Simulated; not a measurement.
# The potential step between two gates: graphene 3 layers, AB

Two oppositely charged gates put a neutral stack in a displacement field D. The voltage between them is D/ε₀ times an electrical distance, shorter than the real one because the stack screens.

Set-up. Plane waves with PAW datasets (the program's set soft_2), PBE-D3(BJ); isolated slab, charged sheets 4 Å from the outer atoms behind model barriers, atoms held. Voltages count from the uncharged case.

```tsv
run	D/ε₀ (V/nm)	step in an electron's potential, upper less lower gate (eV)
run 1	0.000	0.000
run 2	0.543	0.408
run 3	1.086	0.826
run 4	2.171	1.648
run 5	4.343	?
```

Q: Estimate the withheld value from the rows shown.

A least-squares line through the 4 rows shown has slope 0.7598 and intercept −0.0013; no row lies more than 0.003 eV off it. The size of the slope, 0.760 nm, is the electrical distance; the sheets are 1.478 nm apart, and screening reaches beyond the outer atoms. At 4.343 it gives 0.7598 × 4.343 + (−0.0013) = 3.299 eV, beyond the rows fitted. Rounding and scatter of the rows alone allow about ±0.010 eV there.

The run itself gives 3.197 eV: a miss of −0.102 eV, or 3.2 % of the value. Screening changes with the field.

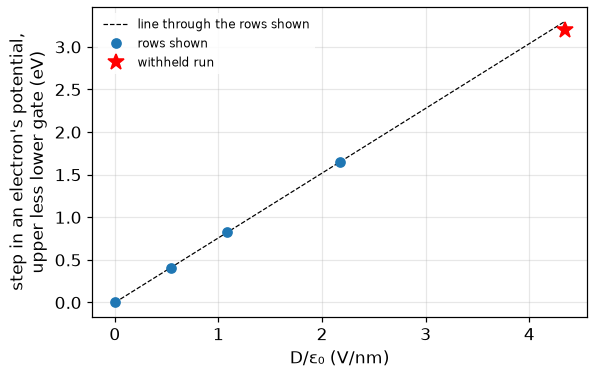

The fit and the withheld run.

**Limits.** The gates are model sheets, not atoms.

Measured cost of this study's runs, whether or not they are used above (PBE-D3(BJ), C, 6 atoms, cutoff 420 eV), all on 4 threads of Arm Neoverse V1, shared host:

| run | k-mesh | runs | wall time |
| --- | --- | --- | --- |
| cell relaxation | 18×18×1 | 1 | 22 s |
| SCF, bands and DOS | 66×66×1 | 3 | 63 to 77 s each |
| SCF and bands | 66×66×1 | 2 | 77 to 83 s each |

[Logs are printed without paths, hosts, clocks, repeated set-up lines and the standing remarks that a program may print on its own settings, such as how far it seeks lower states.]
